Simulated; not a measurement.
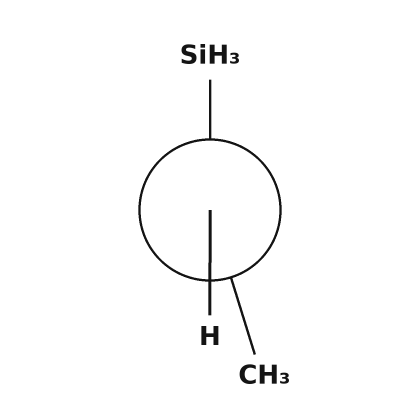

A Newman projection along the S–Ga bond, sulfur in front; angles are drawn as computed, but eclipsed bonds slightly apart. Computed geometry: PBE0-D4/def2-TZVP optimisation. No frequency run is at hand to confirm it as a minimum.

Question: Which molecule is it?

Answer: CH7GaSSi, [CH3][Ga]([SiH3])[SH]

Question: What is the torsion angle from the front H to the back SiH3? The sign is positive where the front bond must turn clockwise to cover the back bond.

Answer: 180°, antiperiplanar (anti).

The PBE0-D4/def2-TZVP relaxation behind this (11 atoms in its input) needed 46 s of wall time on 4 threads of Arm Neoverse V2. The host was shared, so the time is rough. The program was a development build.
